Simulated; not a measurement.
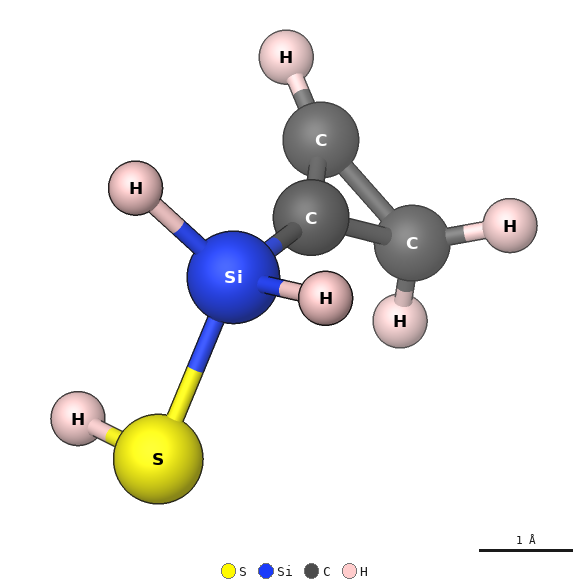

Distant atoms are faded towards the background colour. The computed structure is the end point of a PBE-D4/def2-SVP optimisation. No frequency run is at hand to confirm it as a minimum. Masses are those of the most abundant isotopes; constants are for the rigid equilibrium geometry.

Question: What kind of rotor is it, and what are its rotational constants in MHz?

Answer: An asymmetric top (C1): A = 6693, B = 1598, C = 1425 MHz. Ray's parameter κ is −0.93, close to the prolate limit.

The calculation behind this (11 atoms in its input) took 3.6 s (wall time) on 4 threads of AMD EPYC 9R45. The host was shared, so the time is rough. The program was a development build.
